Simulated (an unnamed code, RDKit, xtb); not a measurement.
**Isomers of C4H7FOSe, a sample narrowed down**

A sample of isomers of C4H7FOSe is drawn. Aim: find which of them has the lowest free energy at 298.15 K, then its properties. The sample is small against all isomers, and the most stable one of this formula need not be in it.

The funnel: GFN2-xTB relaxations, single points with a density functional, relaxations at PBE-D3(BJ)/def2-SVP, harmonic vibrations (at GFN2-xTB), and a last energy at a higher level. All values are calculated.

**1. Candidates**

Isomers were taken from a list of plausible structures; this is a sample, not all of them. That gives 14 candidates.

```
label                   SMILES     spin
 c196          CO/C(=C\F)[Se]C  singlet
 c203   C[Se][C@@H]1OC[C@@H]1F  singlet
 c341          C=CC[Se@](=O)CF  singlet
 c345            CO/C=C/[Se]CF  singlet
 c347  C[C@@H]1O[C@H](F)C[Se]1  singlet
 c575        FC[C@@H]1OCC[Se]1  singlet
 c620            COC[Se]/C=C\F  singlet
 c696       C[Se][C@](C)(F)C=O  singlet
 c747        F[C@@H]1COC[Se]C1  singlet
 c772  CO[C@@H]1C[C@H](F)[Se]1  singlet
 c781      CO[C@H](F)C(C)=[Se]  singlet
 c872             FC[Se]C1COC1  singlet
 c934          CO/C=C(\F)[Se]C  singlet
 c980          C=C(F)CC[SeH]=O  singlet
```

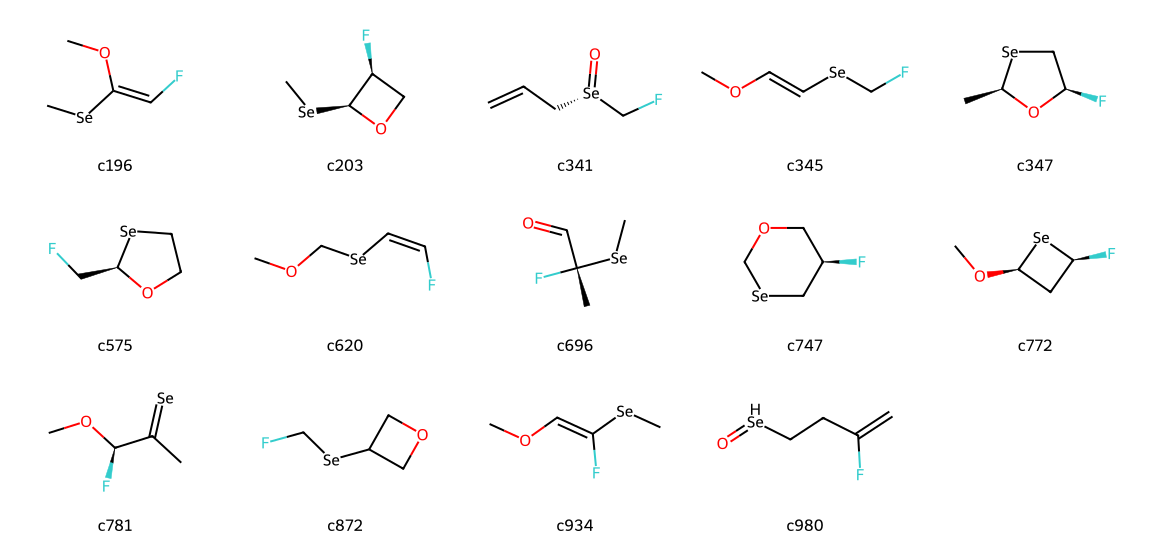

Structural formulas of the candidates.

Candidates are built by distance geometry, with a force field where one applies, in up to four conformers (letters a to d).

**2. Cheap relaxation of all starts**

All 42 starts are relaxed the same way. One of them, c696c (taken from a list of plausible isomers, embedded by distance geometry and UFF), in full:

Contents of start.xyz:

```xyz
14
c696c
C      0.093935    -2.297557     2.029695
C      0.303557    -0.206575     0.028008
C      0.838501     0.311277    -1.329867
C     -1.179437    -0.021539     0.075796
F      0.933179     0.456112     1.049859
O     -1.651491     0.739283     0.916940
Se     0.668478    -2.119637     0.195727
H     -0.953497    -2.001571     2.135410
H      0.255430    -3.293175     2.330396
H      0.724369    -1.576696     2.642092
H      1.938908     0.145968    -1.396496
H      0.612264     1.381188    -1.359773
H      0.372654    -0.196500    -2.161777
H     -1.827974    -0.550856    -0.637053
```

Run with:

```sh
$ xtb start.xyz --gfn 2 --opt
```

What it wrote (excerpt; [...] marks lines left out):

```text
* xtb version 6.7.1
[...]
          :  # basis functions                  41          :
[...]
          :  # electrons                        42          :
[...]
          :  Hamiltonian                  GFN2-xTB          :
[...]
          :  net charge                          0          :
          :  unpaired electrons                  0          :
[...]
   *** convergence criteria satisfied after 12 iterations ***
[...]
   *** GEOMETRY OPTIMIZATION CONVERGED AFTER 22 ITERATIONS ***
[...]
   *** convergence criteria satisfied after 3 iterations ***
[...]
         ::                     SUMMARY                     ::
         :::::::::::::::::::::::::::::::::::::::::::::::::::::
         :: total energy             -24.072681751346 Eh    ::
         :: gradient norm              0.000609480988 Eh/a0 ::
         :: HOMO-LUMO gap              2.776533957866 eV    ::
         ::.................................................::
         :: SCC energy               -24.277934435417 Eh    ::
         :: -> isotropic ES            0.035708632217 Eh    ::
         :: -> anisotropic ES          0.000882185335 Eh    ::
         :: -> anisotropic XC          0.003267531011 Eh    ::
         :: -> dispersion             -0.010006977034 Eh    ::
         :: repulsion energy           0.205252684072 Eh    ::
         :: add. restraining           0.000000000000 Eh    ::
         :: total charge              -0.000000000000 e     ::
         :::::::::::::::::::::::::::::::::::::::::::::::::::::
[...]
        21        2.0000           -0.3850661             -10.4782 (HOMO)
        22                         -0.2830304              -7.7016 (LUMO)
[...]
     #   Z          covCN         q      C6AA      α(0)
     1   6          3.743    -0.071    21.932     6.681
     2   6          3.688     0.170    18.052     6.082
     3   6          3.774    -0.118    22.781     6.801
     4   6          2.982     0.197    23.816     8.005
     5   9          0.803    -0.209    11.331     3.976
     6   8          0.856    -0.329    20.311     6.042
     7  34          2.184    -0.121   239.835    26.985
     8   1          0.925     0.089     1.892     2.151
     9   1          0.925     0.073     2.053     2.241
    10   1          0.925     0.080     1.977     2.199
    11   1          0.925     0.080     1.984     2.203
    12   1          0.925     0.071     2.079     2.255
    13   1          0.925     0.066     2.129     2.282
    14   1          0.922     0.024     2.675     2.558
[...]
     #   Z sym  total        # sym  WBO       # sym  WBO       # sym  WBO
 ---------------------------------------------------------------------------
     1   6      3.975 --     7      1.071    10      0.967     9      0.962
                             8      0.955
     2   6      3.897 --     3      1.004     4      1.002     5      0.957
                             7      0.845
     3   6      3.988 --     2      1.004    11      0.975    13      0.974
                            12      0.972
     4   6      3.940 --     6      1.849     2      1.002    14      0.924
                             7      0.123
     5   9      1.096 --     2      0.957
     6   8      2.099 --     4      1.849     7      0.110
     7  34      2.362 --     1      1.071     2      0.845     4      0.123
                             6      0.110
     8   1      0.992 --     1      0.955
[...]
molecular dipole:
                 x           y           z       tot (Debye)
 q only:        0.463      -0.395      -0.702
   full:        0.388      -0.200      -0.662       2.015
molecular quadrupole (traceless):
[...]
          | TOTAL ENERGY              -24.072681751346 Eh   |
          | GRADIENT NORM               0.000609480988 Eh/α |
          | HOMO-LUMO GAP               2.776533957866 eV   |
           -------------------------------------------------
[...]
```

**3. What the search left**

41 of the 42 relaxations converged. 41 distinct structures remain, the lowest 22 here:

```
label  start             SMILES after     spin  energy (kcal/mol)
c347b  drawn  C[C@@H]1O[C@H](F)C[Se]1  singlet                0.0
c347a  drawn  C[C@@H]1O[C@H](F)C[Se]1  singlet                3.6
c575a  drawn        FC[C@@H]1OCC[Se]1  singlet                8.5
c747b  drawn        F[C@@H]1COC[Se]C1  singlet                8.8
c575c  drawn        FC[C@@H]1OCC[Se]1  singlet                8.9
c575d  drawn        FC[C@@H]1OCC[Se]1  singlet                9.2
c747a  drawn        F[C@@H]1COC[Se]C1  singlet                9.8
c575b  drawn        FC[C@@H]1OCC[Se]1  singlet               10.5
c772a  drawn  CO[C@@H]1C[C@H](F)[Se]1  singlet               17.0
c781a  drawn      CO[C@H](F)C(C)=[Se]  singlet               19.8
c781b  drawn      CO[C@H](F)C(C)=[Se]  singlet               21.7
c696c  drawn       C[Se][C@](C)(F)C=O  singlet               25.0
c696a  drawn       C[Se][C@](C)(F)C=O  singlet               25.2
c696b  drawn       C[Se][C@](C)(F)C=O  singlet               25.9
c203b  drawn   C[Se][C@@H]1OC[C@@H]1F  singlet               26.0
c203c  drawn   C[Se][C@@H]1OC[C@@H]1F  singlet               26.7
c203a  drawn   C[Se][C@@H]1OC[C@@H]1F  singlet               27.7
c696d  drawn       C[Se][C@](C)(F)C=O  singlet               29.6
c196b  drawn          CO/C(=C\F)[Se]C  singlet               30.4
c934b  drawn          CO/C=C(\F)[Se]C  singlet               32.0
c872d  drawn             FC[Se]C1COC1  singlet               32.1
c872c  drawn             FC[Se]C1COC1  singlet               32.6
```

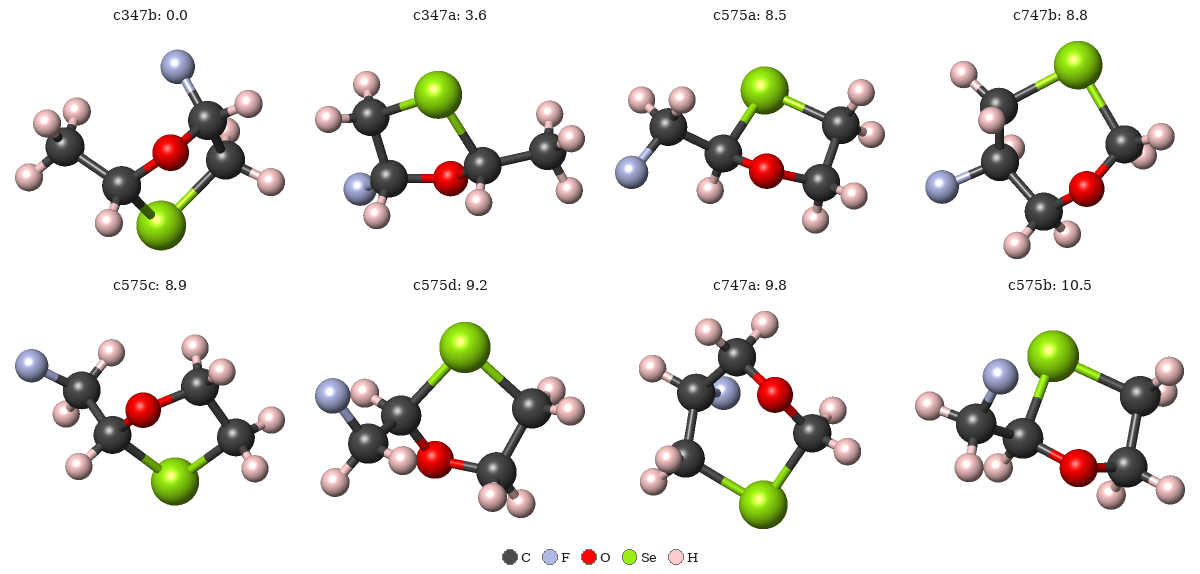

The 8 lowest minima that did not fall apart, with their GFN2-xTB energies in kcal/mol.

**4. Single points on the low minima**

A choice of the minima (the low ones first, few conformers of a pattern, up to a cap) and the lowest that fell apart get a single point at r2SCAN-D4/def2-SVP on the tight-binding geometry, and one at HF/STO-3G for comparison. The lowest singlets are also tried as triplets at the same geometry (label ending in t). Within 30 kcal/mol but not screened, among others: c575d, c575b, c696b, c203a, c696d. The first, c347b:

Contents of input.yaml:

```yaml
basis:
  gaussian:
    orbitals: def2-SVP
crystal:
  periodic: [false, false, false]
  atoms:
    - {symbol: C, position_ang: [1.014295, 0.077900, -1.820232]}
    - {symbol: C, position_ang: [0.803431, 0.608085, -0.414625]}
    - {symbol: C, position_ang: [1.786107, -0.945891, 1.003255]}
    - {symbol: C, position_ang: [0.375155, -1.341502, 1.444508]}
    - {symbol: F, position_ang: [2.230475, -1.867922, 0.070450]}
    - {symbol: O, position_ang: [1.830160, 0.322164, 0.495033]}
    - {symbol: Se, position_ang: [-0.844128, -0.177881, 0.430642]}
    - {symbol: H, position_ang: [0.192441, 0.405081, -2.452991]}
    - {symbol: H, position_ang: [1.949926, 0.469429, -2.215587]}
    - {symbol: H, position_ang: [1.058870, -1.008190, -1.832607]}
    - {symbol: H, position_ang: [0.693732, 1.696534, -0.417984]}
    - {symbol: H, position_ang: [2.511201, -0.991970, 1.826349]}
    - {symbol: H, position_ang: [0.232627, -1.157725, 2.508812]}
    - {symbol: H, position_ang: [0.182063, -2.389040, 1.217151]}
hamiltonian:
  xc: r2scan
  dispersion: d4
scf:
  lower_state_search: off
```

Run with:

```sh
$ dft run input.yaml --threads 4 --pin off --max-ram 7830MiB --events-out events.jsonl --progress --plain --runs-dir runs
```

What it wrote (excerpt; [...] marks lines left out):

```text
Warning: RAYON_NUM_THREADS=4 ignored (pool sized by the plan → 4); use --threads N
Functional definition: r2SCAN
  name "r2SCAN"
[...]
1675 factors; their error is unknown
[...]
mean field -74355.96324694 eV, -2732.5312490429 hartree, gradient 6.2e-6 eV, S^2 0.000000; 0 other end points of the search recorded, 0 dependent functions left out
reference -74355.96325697 eV, -2732.5312494116 hartree; 41, 41 occupied and 110, 110 virtual orbitals, 1675 factors
Total energy: -74356.05608906 eV, -2732.5346609279 hartree
Checks for a lower state left out: stability, starts, cluster_reference, orbital_swaps, neighbouring_geometries, increment
```

It took 1.9 s on 4 threads of Arm Neoverse V2, shared host; peak memory 0.23 GiB.

Relative energies in kcal/mol, each column from its lowest structure that stays in one piece:

```
 label                   SMILES     spin  GFN2-xTB  HF/STO-3G  r2SCAN-D4/def2-SVP
 c347b  C[C@@H]1O[C@H](F)C[Se]1  singlet       0.0        0.0                 0.0
 c347a  C[C@@H]1O[C@H](F)C[Se]1  singlet       3.6        1.8                 2.6
 c696c       C[Se][C@](C)(F)C=O  singlet      25.0       41.2                10.0
 c696a       C[Se][C@](C)(F)C=O  singlet      25.2       38.6                10.9
 c575a        FC[C@@H]1OCC[Se]1  singlet       8.5        9.5                12.6
 c575c        FC[C@@H]1OCC[Se]1  singlet       8.9       10.0                12.7
 c747a        F[C@@H]1COC[Se]C1  singlet       9.8       10.8                14.1
 c747b        F[C@@H]1COC[Se]C1  singlet       8.8       11.5                14.3
 c781b      CO[C@H](F)C(C)=[Se]  singlet      21.7       48.2                23.0
 c772a  CO[C@@H]1C[C@H](F)[Se]1  singlet      17.0       24.8                23.7
 c781a      CO[C@H](F)C(C)=[Se]  singlet      19.8       50.7                23.9
 c203c   C[Se][C@@H]1OC[C@@H]1F  singlet      26.7       27.0                32.0
 c203b   C[Se][C@@H]1OC[C@@H]1F  singlet      26.0       27.9                32.4
c696ct       C[Se][C@](C)(F)C=O  triplet         –          –                87.5
c347bt  C[C@@H]1O[C@H](F)C[Se]1  triplet         –          –                92.0
```

Measured from c347b, GFN2-xTB misplaces c696c by 15 kcal/mol against r2SCAN-D4/def2-SVP, so minima dropped on its energies alone could hide the lowest isomer.

**5. Refinement at PBE-D3(BJ)/def2-SVP**

4 candidates are relaxed at PBE-D3(BJ)/def2-SVP (chosen among the lowest in one piece, one conformer a pattern). The first, c347b:

Edit input.yaml of step 4 so:

```diff
@@ -1,4 +1 @@
-basis:
-  gaussian:
-    orbitals: def2-SVP
 crystal:
@@ -20,5 +17,10 @@
     - {symbol: H, position_ang: [0.182063, -2.389040, 1.217151]}
+basis:
+  gaussian:
+    orbitals: def2-SVP
+relax:
+  f_tol: 0.006
 hamiltonian:
-  xc: r2scan
-  dispersion: d4
+  xc: pbe
+  dispersion: d3bj
 scf:
```

Run with:

```sh
$ dft run input.yaml --threads 4 --pin off --max-ram 7830MiB --events-out events.jsonl --progress --plain --runs-dir runs
```

What it wrote (excerpt; [...] marks lines left out):

```text
Warning: RAYON_NUM_THREADS=4 ignored (pool sized by the plan → 4); use --threads N
[...]
Functional definition: PBE
  name "PBE"
[...]
1675 factors; their error is unknown
[...]
mean field -74340.67790504 eV, -2731.9695230889 hartree, gradient 6.9e-6 eV, S^2 0.000000; 0 other end points of the search recorded, 0 dependent functions left out
[...]
reference -74340.67793971 eV, -2731.9695243630 hartree; 41, 41 occupied and 110, 110 virtual orbitals, 1675 factors
relax step   1: F+E_penalty+E_count = -74341.04448482 eV  Δ(F+E_penalty+E_count) = +0.000e0 eV  max|allowed force component| = 6.155e-1 eV/Å  Δτ_max = 0.0000 Å  (20 SCF iters, accepted)
[...]
relax step   3: F+E_penalty+E_count = -74341.11430542 eV  Δ(F+E_penalty+E_count) = -1.092e-2 eV  max|allowed force component| = 8.623e-2 eV/Å  Δτ_max = 0.0586 Å  (21 SCF iters, accepted)
[...]
Atom 5 at     1.844982     0.215015     0.439085 Å, force     0.003120    -0.000479     0.001643 eV/Å
Atom 6 at    -0.852827    -0.455356     0.265090 Å, force     0.002852    -0.000140    -0.002133 eV/Å
Atom 7 at     0.214339     0.498965    -2.531938 Å, force     0.000277    -0.000323    -0.000149 eV/Å
Atom 8 at     1.972027     0.717880    -2.222613 Å, force    -0.000657    -0.000234     0.000845 eV/Å
Atom 9 at     1.212297    -0.902994    -2.000778 Å, force     0.000179     0.000058    -0.000280 eV/Å
Atom 10 at     0.580685     1.620291    -0.307068 Å, force     0.000337     0.000396     0.000002 eV/Å
Atom 11 at     2.561605    -1.102997     1.772463 Å, force     0.000873    -0.000035    -0.001265 eV/Å
Atom 12 at     0.265345    -0.833229     2.544926 Å, force     0.000036    -0.001046    -0.000911 eV/Å
Atom 13 at     0.169669    -2.388852     1.621818 Å, force    -0.000221     0.001524     0.000248 eV/Å
Dipole moment:     0.027909     0.087439     0.163902 e Å
Checks for a lower state left out: stability, starts, cluster_reference, orbital_swaps, neighbouring_geometries, increment
```

Run time: 14 s. Hardware: 4 threads of Arm Neoverse V2, shared host; peak memory 0.23 GiB.

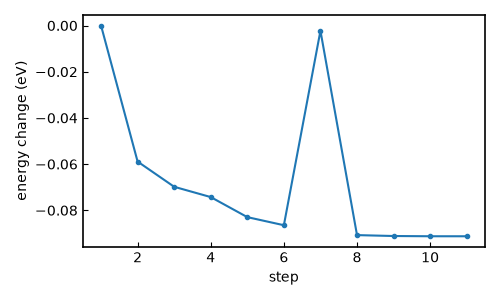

Energy along the run, all evaluated steps.

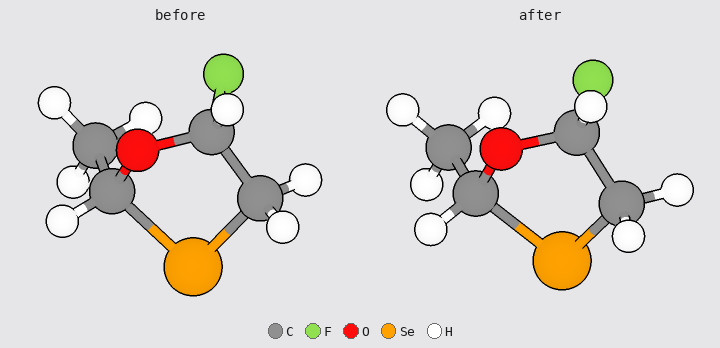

Before and after, at one scale.

After the run. Bond lengths: C1–C2 1.519 Å, C3–C4 1.529 Å, C3–F5 1.395 Å, C2–O6 1.423 Å, C3–O6 1.384 Å, C2–Se7 2.026 Å, C4–Se7 1.968 Å, C1–H8 1.108 Å, C1–H9 1.110 Å, C1–H10 1.106 Å, C2–H11 1.108 Å, C3–H12 1.112 Å, C4–H13 1.107 Å, C4–H14 1.106 Å. Some angles: C1–C2–O6 113.0°, C1–C2–Se7 111.7°, O6–C2–Se7 106.4°, C3–C4–Se7 105.1°, C4–C3–F5 109.3°, C4–C3–O6 110.1°, F5–C3–O6 111.3°, C2–O6–C3 114.3°, C2–Se7–C4 86.4°, C1–C2–H11 111.6°.

**6. Ranking at PBE-D3(BJ)/def2-SVP**

```
label     spin  r2SCAN-D4/def2-SVP (kcal/mol)  PBE-D3(BJ)/def2-SVP, relaxed (kcal/mol)  time
c347b  singlet                            0.0                                      0.0  14 s
c696c  singlet                           10.0                                      8.2  14 s
c575a  singlet                           12.6                                     12.3  12 s
c747a  singlet                           14.1                                     14.0  13 s
```

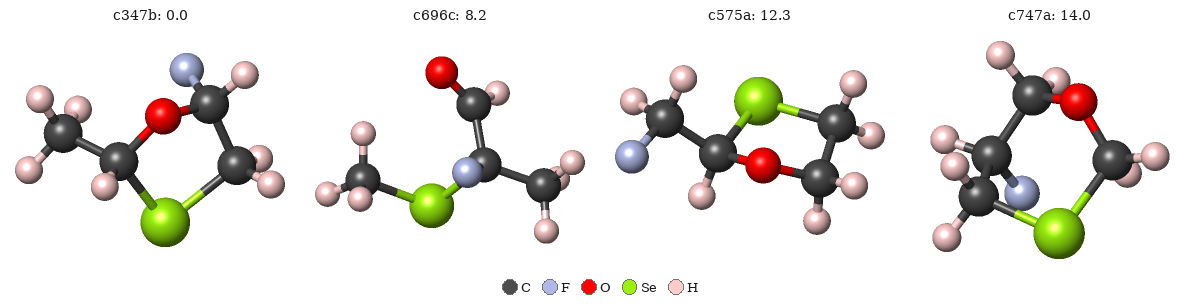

The relaxed structures, with energies at PBE-D3(BJ)/def2-SVP in kcal/mol.

**7. Harmonic analysis of the finalists**

The lowest few in one piece go on as finalists (c747a drops out). In this search the thermal terms come from GFN2-xTB at its own nearest minimum. The first, c347b:

Contents of start.xyz:

```xyz
14
c347b
C      1.058019     0.185637    -1.885270
C      0.769480     0.535915    -0.435368
C      1.773474    -1.053121     0.989622
C      0.373321    -1.304557     1.549121
F      2.073939    -2.033525     0.043083
O      1.844982     0.215015     0.439085
Se    -0.852827    -0.455356     0.265090
H      0.214339     0.498965    -2.531938
H      1.972027     0.717880    -2.222613
H      1.212297    -0.902994    -2.000778
H      0.580685     1.620291    -0.307068
H      2.561605    -1.102997     1.772463
H      0.265345    -0.833229     2.544926
H      0.169669    -2.388852     1.621818
```

Run with:

```sh
$ xtb start.xyz --gfn 2 --ohess tight
```

What it wrote (excerpt; [...] marks lines left out):

```text
* xtb version 6.7.1
[...]
          :  # basis functions                  41          :
[...]
          :  # electrons                        42          :
[...]
          :  Hamiltonian                  GFN2-xTB          :
[...]
          :  net charge                          0          :
          :  unpaired electrons                  0          :
[...]
   *** convergence criteria satisfied after 12 iterations ***
[...]
   *** GEOMETRY OPTIMIZATION CONVERGED AFTER 15 ITERATIONS ***
[...]
   *** convergence criteria satisfied after 3 iterations ***
[...]
         ::                     SUMMARY                     ::
         :::::::::::::::::::::::::::::::::::::::::::::::::::::
         :: total energy             -24.112469767434 Eh    ::
         :: gradient norm              0.000616783284 Eh/a0 ::
         :: HOMO-LUMO gap              3.362107121863 eV    ::
         ::.................................................::
         :: SCC energy               -24.290909094620 Eh    ::
         :: -> isotropic ES            0.034625305004 Eh    ::
         :: -> anisotropic ES         -0.000184984530 Eh    ::
         :: -> anisotropic XC          0.000358148390 Eh    ::
         :: -> dispersion             -0.010196671418 Eh    ::
         :: repulsion energy           0.178439327186 Eh    ::
         :: add. restraining           0.000000000000 Eh    ::
         :: total charge              -0.000000000000 e     ::
         :::::::::::::::::::::::::::::::::::::::::::::::::::::
[...]
        21        2.0000           -0.3729347             -10.1481 (HOMO)
        22                         -0.2493796              -6.7860 (LUMO)
[...]
molecular dipole:
                 x           y           z       tot (Debye)
 q only:       -0.153       0.115       0.111
   full:        0.288       0.042       0.275       1.017
molecular quadrupole (traceless):
[...]
          | TOTAL ENERGY              -24.112469767435 Eh   |
          | TOTAL ENTHALPY            -23.999094321515 Eh   |
          | TOTAL FREE ENERGY         -24.040249175403 Eh   |
          | GRADIENT NORM               0.000616778024 Eh/α |
[...]
```

**8. Zero-point energy and free-energy terms**

As xtb prints them, at 298.15 K, with its own treatment of low modes:

```
label                   SMILES     spin  lowest mode (cm⁻¹)  zero-point (kcal/mol)  G − E (kcal/mol)
c347b  C[C@@H]1O[C@H](F)C[Se]1  singlet                  40                   65.9              45.3
c696c       C[Se][C@](C)(F)C=O  singlet                  87                   62.9              41.1
c575a        FC[C@@H]1OCC[Se]1  singlet                  74                   65.9              45.0
```

**9. The final energy**

Each finalist gets a single point at CCSD(T)/def2-SVP + MP2/def2-TZVPP - MP2/def2-SVP.

c347b, CCSD(T)/def2-SVP:

Contents of input.yaml:

```yaml
basis:
  gaussian: {orbitals: def2-SVP}
crystal:
  periodic: [false, false, false]
  atoms:
    - symbol: C
      position_ang: [1.058019, 0.185637, -1.885270]
    - symbol: C
      position_ang: [0.769480, 0.535915, -0.435368]
    - symbol: C
      position_ang: [1.773474, -1.053121, 0.989622]
    - symbol: C
      position_ang: [0.373321, -1.304557, 1.549121]
    - symbol: F
      position_ang: [2.073939, -2.033525, 0.043083]
    - symbol: O
      position_ang: [1.844982, 0.215015, 0.439085]
    - symbol: Se
      position_ang: [-0.852827, -0.455356, 0.265090]
    - symbol: H
      position_ang: [0.214339, 0.498965, -2.531938]
    - symbol: H
      position_ang: [1.972027, 0.717880, -2.222613]
    - symbol: H
      position_ang: [1.212297, -0.902994, -2.000778]
    - symbol: H
      position_ang: [0.580685, 1.620291, -0.307068]
    - symbol: H
      position_ang: [2.561605, -1.102997, 1.772463]
    - symbol: H
      position_ang: [0.265345, -0.833229, 2.544926]
    - symbol: H
      position_ang: [0.169669, -2.388852, 1.621818]
correlation: {method: ccsd_t, frozen_orbitals: {F: 1, Se: 9, O: 1, H: 0, C: 1}}
```

Run with:

```sh
$ dft run input.yaml --threads 4 --pin off --max-ram 7830MiB --events-out events.jsonl --progress --plain --runs-dir runs
```

What it wrote (excerpt; [...] marks lines left out):

```text
Warning: RAYON_NUM_THREADS=4 ignored (pool sized by the plan → 4); use --threads N
Functional definition: HF
  name "HF"
[...]
1519 factors; integrals over basis functions are off by at most 1.2e-3 eV
[...]
mean field -74263.32144603 eV, -2729.1267256543 hartree, gradient 1.4e-6 eV, S^2 0.000000; 0 other end points of the search recorded, 0 dependent functions left out
15 core orbitals not correlated: weight in the atoms' cores, before any rotation towards them, 1.000 or more for the frozen orbitals, at most 0.000 for the correlated occupied ones
reference -74263.32144603 eV, -2729.1267256543 hartree; 26, 26 occupied and 110, 110 virtual orbitals, 1519 factors
second order -31.45165203 eV of doubles, -0.00000000 eV of singles
cycle   1  -31.80152126 eV  change   -3.5e-1 eV  update   1.2e-1
[...]
cycle   9  -32.75534918 eV  change   -1.6e-5 eV  update   2.9e-5
perturbative correction -0.98156106 eV, -0.0360717035 hartree
Total energy: -74297.05835626 eV, -2730.3665342378 hartree
```

Wall time 40 s (4 threads of Arm Neoverse V2, shared host); peak memory 1.5 GiB.

[end of part 1 of 2]
